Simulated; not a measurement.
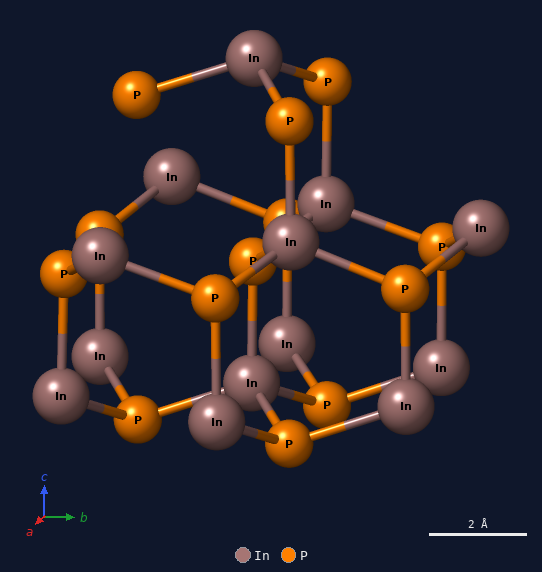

A defect cell of composition In₄₇P₄₈ (cell charge +1), before the relaxation. Style: ball-and-stick. Shown: the atoms within 5.0 Å of the atom that moves most (axes of the cell of the calculation (origin shifted)), slightly off an axis.

All numbers below come from DFT, PBEsol, PAW, plane waves.

Set-up: plane-wave cutoff 420 eV; k-point mesh 1 × 1 × 1; mesh shifted by (0.25, 0.25, 0.25); collinear spin; atoms relaxed in a fixed cell; force threshold 0.03 eV/Å; at most 80 steps.

```
In P
1.0
    12.44736    0.00000    0.00000
     0.00000   14.37298    0.00000
     0.00000    0.00000   13.61619
In P
47 48
Direct
  0.99562 0.16669 0.99901
  0.99851 0.16480 0.49903
  0.33653 0.16671 0.99914
  0.33271 0.16500 0.50192
  0.16962 0.41651 0.99922
  0.16885 0.41401 0.50238
  0.00032 0.66692 0.00215
  0.99707 0.66670 0.50100
  0.66708 0.16698 0.99990
  0.66762 0.16573 0.49975
  0.49692 0.41609 0.99963
  0.33443 0.66712 0.00053
  0.33147 0.66456 0.49899
  0.16664 0.91698 0.99863
  0.16651 0.91689 0.50101
  0.83354 0.41588 0.99946
  0.83663 0.41501 0.49992
  0.66416 0.66683 0.00148
  0.66606 0.66606 0.49993
  0.50120 0.91607 0.00049
  0.49891 0.91688 0.50074
  0.83337 0.91565 0.00140
  0.83213 0.91740 0.50119
  0.16827 0.08232 0.25255
  0.16619 0.08048 0.74987
  0.99641 0.33391 0.25160
  0.00020 0.33532 0.75025
  0.50154 0.08466 0.24892
  0.49839 0.08351 0.74905
  0.33244 0.33516 0.25103
  0.33234 0.33547 0.75071
  0.16577 0.58151 0.25026
  0.16310 0.58179 0.74881
  0.00034 0.83335 0.24923
  0.99973 0.83241 0.75031
  0.83744 0.08224 0.24794
  0.83129 0.08342 0.74853
  0.66534 0.33088 0.24926
  0.66821 0.33653 0.75171
  0.49923 0.58261 0.24931
  0.50124 0.58657 0.75093
  0.33592 0.83347 0.25306
  0.33452 0.83639 0.75089
  0.83467 0.58457 0.24939
  0.83264 0.58174 0.75076
  0.66501 0.83387 0.25216
  0.66717 0.83028 0.75230
  0.99803 0.16597 0.18654
  0.00014 0.16440 0.68681
  0.33650 0.16677 0.18638
  0.33653 0.16650 0.68795
  0.16611 0.41578 0.18839
  0.16887 0.41576 0.68667
  0.00227 0.66736 0.18811
  0.00097 0.66682 0.68567
  0.66572 0.16580 0.18681
  0.66207 0.16613 0.68743
  0.49974 0.41665 0.18663
  0.50006 0.41496 0.68785
  0.33318 0.66639 0.18818
  0.33322 0.66717 0.68801
  0.16723 0.91896 0.18544
  0.16702 0.91422 0.68863
  0.83192 0.41610 0.18613
  0.83377 0.41623 0.68859
  0.66807 0.66397 0.18876
  0.66808 0.66444 0.68673
  0.50222 0.91779 0.18444
  0.50030 0.91544 0.68710
  0.83282 0.91748 0.18795
  0.83080 0.91668 0.68841
  0.16808 0.08360 0.43584
  0.16669 0.08441 0.93498
  0.99686 0.33423 0.43749
  0.99771 0.33499 0.93438
  0.50155 0.08545 0.43783
  0.49923 0.08236 0.93809
  0.33449 0.33489 0.43975
  0.33146 0.33452 0.93797
  0.16660 0.58215 0.43751
  0.16820 0.58248 0.94024
  0.99883 0.83366 0.43634
  0.00178 0.83128 0.93862
  0.83179 0.08273 0.43590
  0.83505 0.08342 0.93698
  0.66548 0.33530 0.43815
  0.66691 0.33265 0.93940
  0.49992 0.58467 0.43707
  0.49883 0.58442 0.93623
  0.33257 0.83394 0.43934
  0.33534 0.83328 0.93767
  0.83349 0.58227 0.43978
  0.83329 0.58327 0.93836
  0.66877 0.83332 0.43442
  0.66619 0.83240 0.93778
```

Q: Where does the relaxation end?

A: After 11 geometry steps the energy has fallen by 0.815 eV per cell of the calculation. The largest force component goes from 0.89 to 0.0097 eV/Å. The largest moves, 0.37 Å, are those of P59 and P88. P88 goes along [0 −2 1]. By element the largest moves are P 0.37 Å, In 0.18 Å. The cell doesn't change. Some distances before and after: In41–P59 2.612 → 2.534 Å, In46–P94 2.482 → 2.551 Å, In6–P78 2.504 → 2.565 Å, In30–P78 2.570 → 2.523 Å. Bond angles that change, for instance: In13–P88–In19 110.8° → 102.5°, P88–In13–P90 108.7° → 116.8°, In13–P88–In40 109.6° → 103.2°. The program noted that the starting moments weren't kept. The run may lie on a higher electronic state than the lowest, so the end point isn't shown to be the ground-state structure.

After the run, drawn alike:

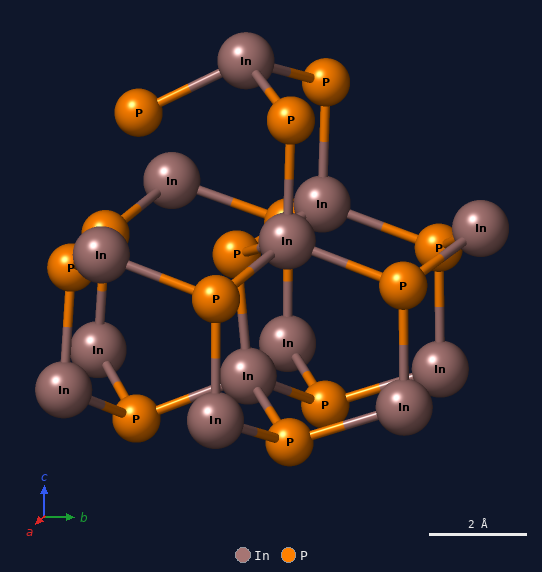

Limits of the set-up: the cell is charged, on a uniform background, and energies carry no finite-size correction.

The PBEsol relaxation behind this (95 atoms in its input) took 40 s of wall time on one NVIDIA GB200 GPU, with 8 threads of Arm Neoverse V2. The command was `dft run in.yaml --threads 8 --pin off --max-ram 118750MiB --runs-dir r --events-out ev --progress --plain --backend cuda --devices 0, --max-vram 170GiB`. The host was shared, and the program was a development build.
